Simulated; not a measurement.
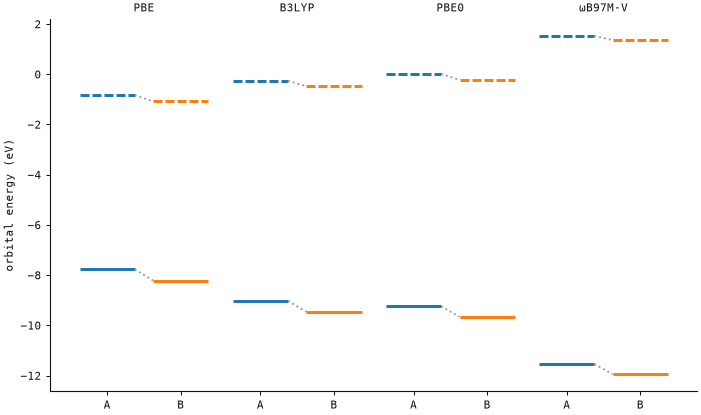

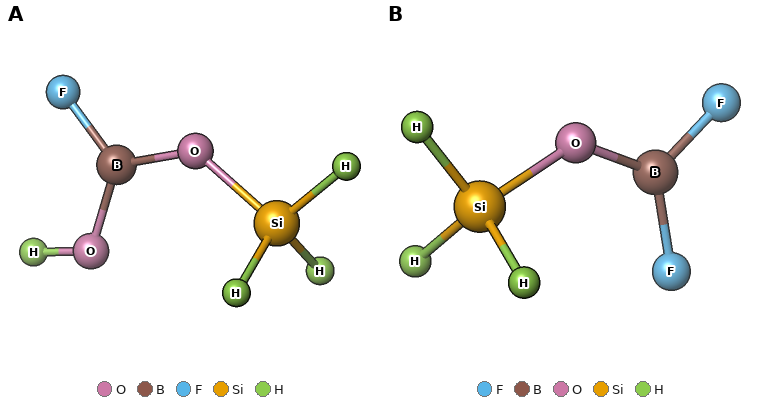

One change: A, BSiH₄O₂F (SMILES OB(F)O[SiH3]), becomes B, BSiH₃OF₂ (SMILES FB(F)O[SiH3]). OH on B is replaced by F. HOMO (solid) and LUMO (dashed) computed in def2-TZVPP at PBE0-D4/def2-TZVP geometries, both minima by their frequencies, gas phase. Empty levels above zero depend strongly on the basis.

What does the change do to HOMO and LUMO?

Answer. PBE: the HOMO falls by 0.45 eV, the LUMO falls by 0.25 eV, and the separation goes from 6.93 to 7.14 eV. B3LYP: the HOMO falls by 0.44 eV, the LUMO falls by 0.22 eV, and the separation goes from 8.77 to 8.98 eV. PBE0: the HOMO falls by 0.43 eV, the LUMO falls by 0.25 eV, and the separation goes from 9.25 to 9.44 eV. ωB97M-V: the HOMO falls by 0.41 eV, the LUMO falls by 0.17 eV, and the separation goes from 13.07 to 13.31 eV.

Do the functionals agree on the effect?

Answer. They agree on the direction for both levels; the HOMO shift lies between −0.45 and −0.41 eV and the LUMO shift between −0.25 and −0.17 eV, while the separations themselves differ by up to 6.2 eV between functionals.

Known limits of this run: one conformer of each flexible molecule.
